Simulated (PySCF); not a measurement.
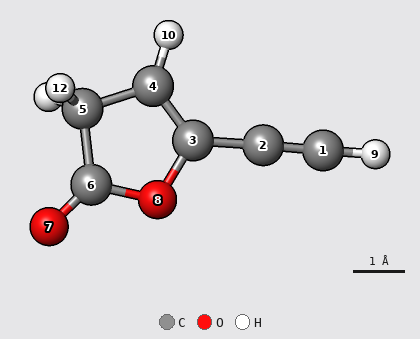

The input geometry (ball-and-stick view, seen at a tilt; atoms are numbered from 1 in the order of the input). Bond lengths as drawn: C–C 1.20 to 1.52 Å, C–H 1.05 to 1.09 Å and C–O 1.19 to 1.38 Å.

**C6H4O2: NMR shielding calculation**

The run: NMR shielding calculation of C6H4O2. Method and program: GIAO PBE0/6-311+G(2d,p) NMR shielding, non-relativistic, gas phase (PySCF 2.14.0).

The geometry comes from this level: GFN2-xTB. Figures and captions count atoms from 1; the log counts them from 0 in places.

### Log
```
coarse grid: 11168 points
cycle   1  E = -380.9166629169  dE =  1.706e+00  |g| = 9.266e-01  |ddm| = 1.560e+02
cycle   2  E = -380.4840539340  dE =  4.326e-01  |g| = 1.780e+00  |ddm| = 1.030e+01
cycle   3  E = -381.0650454965  dE = -5.810e-01  |g| = 2.836e-01  |ddm| = 7.970e+00
cycle   4  E = -381.0794697216  dE = -1.442e-02  |g| = 1.093e-01  |ddm| = 4.174e-01
cycle   5  E = -381.0812741981  dE = -1.804e-03  |g| = 4.226e-02  |ddm| = 2.195e-01
cycle   6  E = -381.0816212050  dE = -3.470e-04  |g| = 1.570e-02  |ddm| = 6.306e-02
cycle   7  E = -381.0816794669  dE = -5.826e-05  |g| = 3.889e-03  |ddm| = 1.599e-02
cycle   8  E = -381.0816822352  dE = -2.768e-06  |g| = 1.191e-03  |ddm| = 8.522e-03
final grid: 111152 points
cycle   9  E = -381.0861793617  dE = -3.171e-05  |g| = 1.402e-02  |ddm| = 2.653e-01
cycle  10  E = -381.0861034848  dE =  7.588e-05  |g| = 2.426e-02  |ddm| = 5.831e-02
cycle  11  E = -381.0862128635  dE = -1.094e-04  |g| = 2.350e-03  |ddm| = 4.882e-02
cycle  12  E = -381.0862140390  dE = -1.175e-06  |g| = 7.094e-04  |ddm| = 6.675e-03
cycle  13  E = -381.0862141223  dE = -8.329e-08  |g| = 3.003e-04  |ddm| = 1.089e-03
cycle  14  E = -381.0862141428  dE = -2.048e-08  |g| = 9.293e-05  |ddm| = 3.259e-04
cycle  15  E = -381.0862141447  dE = -1.962e-09  |g| = 1.688e-05  |ddm| = 1.304e-04
cycle  16  E = -381.0862141448  dE = -5.753e-11  |g| = 6.288e-06  |ddm| = 5.467e-05
```

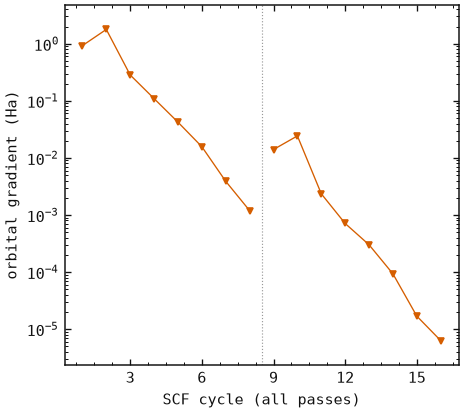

Convergence of the self-consistent field: orbital gradient against the SCF cycle. The dotted line marks the change from a coarse to the final integration grid. The first 8 cycles use a coarse grid, the final grid takes over at cycle 9, and the field converges after 16 cycles in all.

```
converged SCF energy = -381.0862141448

GIAO shielding tensors (ppm)
atom      isotropic    diamagn.    paramagn.     s11        s22        s33       span
  0 C       97.671     255.686    -158.015     33.989     52.031    206.992    173.003
  1 C      112.031     268.411    -156.380     17.757     19.784    298.552    280.795
  2 C       43.932     251.432    -207.500    -53.949     87.516     98.230    152.178
  3 C       67.500     250.547    -183.047    -35.694     86.760    151.435    187.129
  4 C      151.160     242.832     -91.672    143.499    144.485    165.495     21.995
  5 C       11.364     254.540    -243.176    -87.758     53.038     68.812    156.570
  6 O      -93.041     391.716    -484.756   -399.920   -191.836    312.635    712.555
  7 O       53.080     392.136    -339.056   -115.184    110.473    163.950    279.134
  8 H       29.150      31.864      -2.714     25.320     25.697     36.435     11.115
  9 H       25.926      30.754      -4.829     24.668     24.813     28.297      3.629
 10 H       28.692      28.979      -0.287     25.152     27.219     33.705      8.553
 11 H       28.687      28.970      -0.283     25.147     27.206     33.708      8.561
```

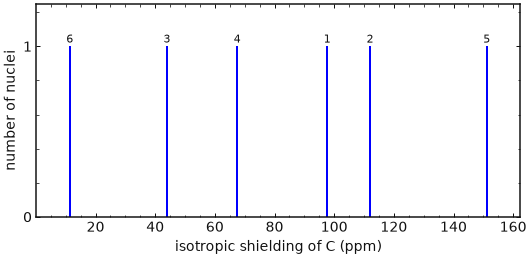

Isotropic shieldings of the carbon nuclei in this fixed geometry, labelled by atom number; shielding grows to the right, so chemical shift grows to the left. The least shielded is C6 (11.4 ppm), the most shielded C5 (151.2 ppm).

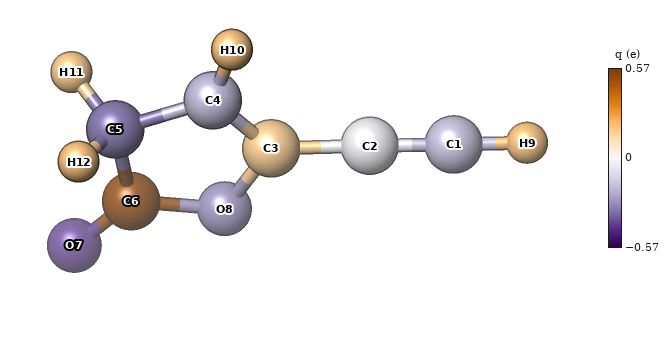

IAO charges, as the colour of each atom (ball-and-stick view, seen at a tilt; atoms are numbered from 1 in the order of the input). By element: C −0.35 to +0.54, O −0.43 to −0.30 and H +0.18 to +0.22 e.

This output came from the following input.

### The input
```
{"job": {"kind": "nmr", "xc": "PBE0", "basis": "6-311+G(2d,p)", "pop": true}, "charge": 0, "multiplicity": 1}
C      1.241219    -1.809385    -2.329913
C      0.762656    -1.129157    -1.464098
C      0.180724    -0.328535    -0.463455
C      0.677047     0.060716     0.717515
C     -0.347621     0.899438     1.397453
C     -1.479030     0.898316     0.378636
O     -2.541837     1.438661     0.447761
O     -1.097461     0.155600    -0.686804
H      1.670892    -2.405363    -3.078658
H      1.641127    -0.183226     1.115214
H     -0.015036     1.920971     1.594157
H     -0.691481     0.481278     2.346165
```

The first line tells a small driver script what to run in PySCF; the rest is the geometry in Å.

Run as:
```bash
OMP_NUM_THREADS=1 python <driver script> task.json out
```

### Summary

- outcome: converged
- total energy: −381.086214 hartree
- HOMO: −7.20 eV
- LUMO: −1.50 eV
- dipole moment: 4.13 D
- isotropic shielding, C: 11.4 to 151.2 ppm
- isotropic shielding, O: −93.0 to 53.1 ppm
- isotropic shielding, H: 25.9 to 29.2 ppm
- hardware: 1 CPU thread, shared host
- wall time: 54 s
- peak memory: 0.96 GiB

### Notes

Settings chosen away from the usual ones: PBE0/6-311+G(2d,p).

Hardware used: one thread of Arm Neoverse N1. The machine was shared with other jobs.
